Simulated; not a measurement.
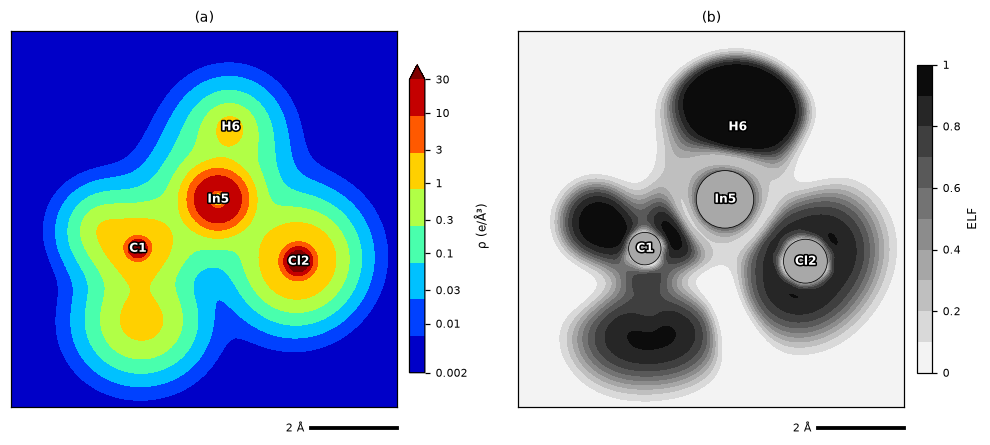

*CH$_{2}$Cl$_{3}$In. (a) electron density; (b) electron localisation function on the plane of atoms C1, In5 and Cl2. Grey discs cover the atomic cores in the ELF map.*

Geometry: r2SCAN-D4/def2-SVP; core potentials replace the inner electrons of In.

Level of theory: isolated molecule in a Gaussian basis; Kohn-Sham density functional theory, functional PBE0.

```yaml
atoms:
  - { symbol: C, position_ang: [-1.7994, 0.0218, -2.5644] }
  - { symbol: Cl, position_ang: [-2.0880, 1.7754, 0.7264] }
  - { symbol: Cl, position_ang: [-0.2712, -0.9193, -2.1960] }
  - { symbol: Cl, position_ang: [-1.4538, 1.6506, -3.1601] }
  - { symbol: In, position_ang: [-2.6853, -0.0973, -0.5706] }
  - { symbol: H, position_ang: [-3.5636, -1.3481, 0.1963] }
  - { symbol: H, position_ang: [-2.2989, -0.5333, -3.3683] }
```

> What do the fields say about this system?

The section cuts through C, Cl, In and H sites. C–In (2.19 Å): the density is about 0.65 e/Å³ at the midpoint; the ELF peaks at about 0.95 in the valence shell of C, 0.7 Å from its nucleus, and drops to about 0.20 between the two atoms. In–Cl (2.35 Å): ρ at the midpoint is about 0.56 e/Å³; the ELF peaks at about 0.80 in the valence shell of Cl, 0.8 Å from its nucleus, and drops to about 0.15 between the two atoms. In–H (1.71 Å): ρ is about 1.2 e/Å³ halfway; the ELF climbs to about 1 towards the hydrogen. The ELF also peaks beside Cl4 and Cl2, away from the bonds: lone-pair regions.

Timing: the run behind this (7 atoms in its input) needed 7.5 s of wall time on 2 threads of Intel Xeon 6975P-C (Granite Rapids). Command: `dft run input.yaml --threads 2 --pin off --max-ram 4350MiB --events-out events.jsonl --progress --plain --runs-dir runs`. The host was shared, so the time is rough. The program was a development build.
